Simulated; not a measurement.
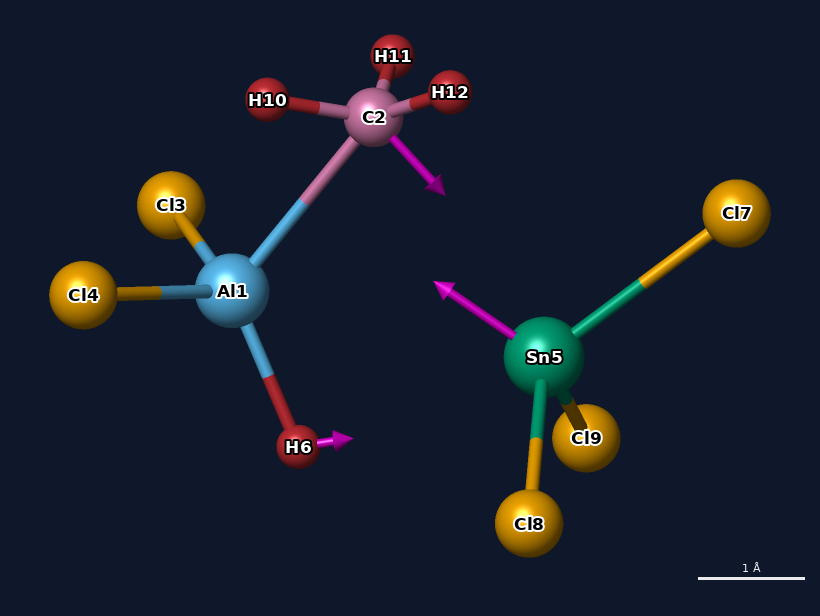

Arrows show the forces on the atoms, 0.5 Å of arrow for 1 eV/Å; forces under a tenth of the largest aren't drawn. Level of theory: PBE0-D4/def2-SVP.

### On which atom is the force largest, and how large is it?

On Sn5: 1.86 eV/Å.

List the force components in the frame of the picture (x right, y up, z towards the viewer), in eV/Å.

```
atom     Fx     Fy     Fz
 Al1  −0.17  −0.02  −0.04
  C2   1.02  −1.12  −0.10
 Cl3   0.00   0.00   0.00
 Cl4   0.00   0.00   0.00
 Sn5  −1.53   1.05   0.05
  H6   0.68   0.11   0.12
 Cl7  −0.01   0.00  −0.01
 Cl8  −0.01  −0.01   0.00
 Cl9   0.01  −0.01  −0.02
 H10   0.00   0.00  −0.01
 H11  −0.01  −0.01   0.02
 H12   0.00   0.00  −0.02
```

Time and hardware: the PBE0-D4/def2-SVP run behind this (12 atoms in its input) needed 86 s of wall time on one NVIDIA H100 GPU, with 4 threads of AMD EPYC 7R13. The host and GPU were shared, so the time is rough. The program was a development build.
